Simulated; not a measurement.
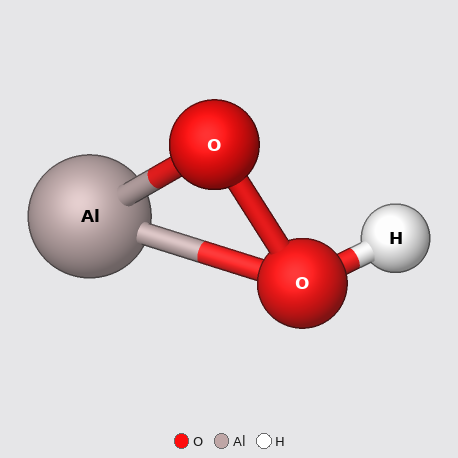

Computed geometry: PBE0-D4/def2-TZVP optimisation. No frequency run is at hand to confirm it as a minimum. Properties computed with RKS PBE0-D4/def2-TZVPP.

Question: What is the HOMO–LUMO gap?

Answer: 5.43 eV.

Question: Estimate the HOMO energy (Kohn–Sham orbital).

Answer: −6.57 eV.

Cost: the PBE0-D4/def2-TZVPP run behind this (4 atoms in its input) took 1.4 s of wall time on 2 threads of Intel Xeon Platinum 8175M. The host was shared with other jobs. The program was a development build.
